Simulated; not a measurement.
## Electronic structure of CFO2 (charge −1) in real space

Input

```
crystal:
  periodic: [false, false, false]
  atoms:
    - {symbol: F, position_ang: [-0.094111, -0.049211, -1.320044]}
    - {symbol: O, position_ang: [-0.916018, -0.575653, 0.680464]}
    - {symbol: C, position_ang: [0.010007, 0.005232, 0.140379]}
    - {symbol: O, position_ang: [1.000121, 0.619633, 0.499301]}
basis:
  gaussian: {orbitals: "def2-TZVPPD.json"}
total_charge: -1
hamiltonian: {xc: pbe0, dispersion: d4}
output: {orbitals: {seedname: orbitals}}
```

Command:

```sh
dft run in.yaml --threads 2 --pin off --events-out ev --progress --plain --max-ram 5222MiB
```

Geometry: PBE0-D4/def2-TZVP.

These are results of RKS PBE0-D4/def2-TZVPPD, not measurements.

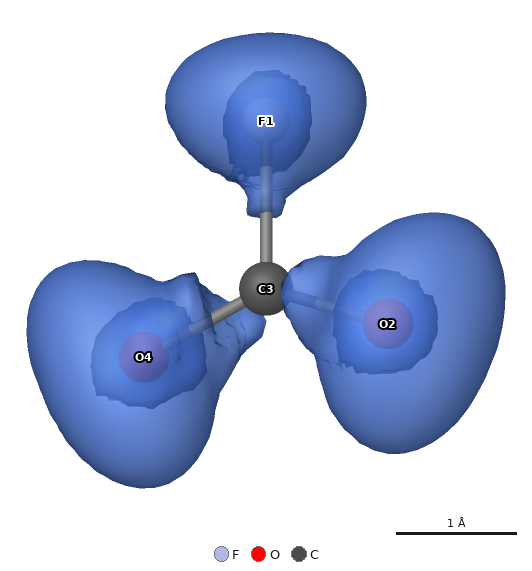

Figure 1. Isosurface of the ELF at 0.75 (blue), seen at a tilt. Core shells and regions of very low density are left out.

Question: Identify the bonds, lone pairs and shells in this picture.

Answer: The ELF exceeds this value in one region on F in which the atom's valence shell and bonds are merged and two regions on O in which the atom's valence shell and bonds are merged.


C–O (1.22 Å): the ELF peaks at about 0.85 between the atoms; a multiple bond. C–F (1.47 Å): the ELF peaks at about 0.80 between the atoms: a polar covalent bond.

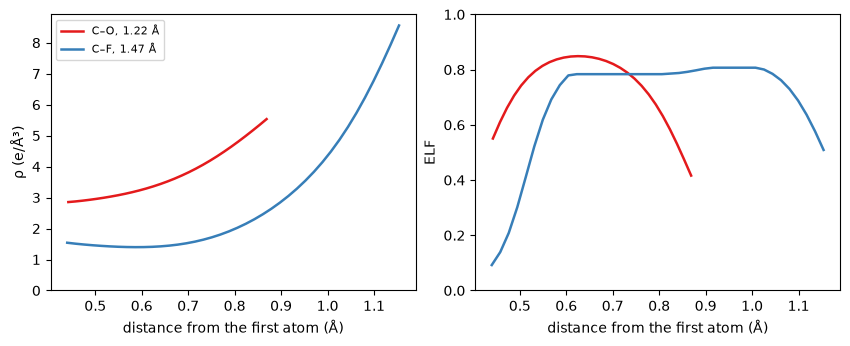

Figure 2. Electron density and ELF along straight lines between neighbouring atoms. The curves leave out the atomic cores.

Question: What kind of bonding do the profiles show?

Answer: C–O (1.22 Å): ρ is about 3.3 e/Å³ halfway; the ELF peaks at about 0.85 between the atoms: a multiple bond.
C–F (1.47 Å): the density is about 1.6 e/Å³ at the midpoint, with its minimum of 1.4 e/Å³ about 0.6 Å from C; the ELF peaks at about 0.80 between the atoms (a shared but strongly polarised pair).

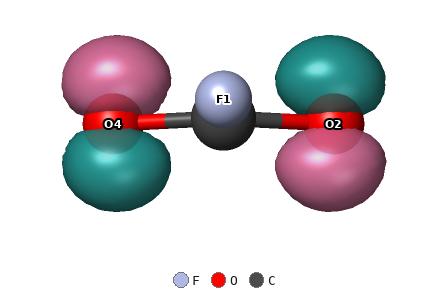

Figure 3. The HOMO−1 at ±0.3 Å⁻³ᐟ² (teal and pink are the two phases), seen from one side.

Question: Describe this orbital and give its energy.

Answer: By Hirshfeld shares it lies mainly on O2 (about 45 %), O4 (about 45 %) and C3 (about 10 %); it changes sign across the molecular plane (π type). Its energy is −2.52 eV.

Timing: the PBE0-D4/def2-TZVPPD run behind this (4 atoms in its input) took 1.4 s of wall time on 2 threads of Arm Neoverse V1. The host was shared, and the program was a development build.
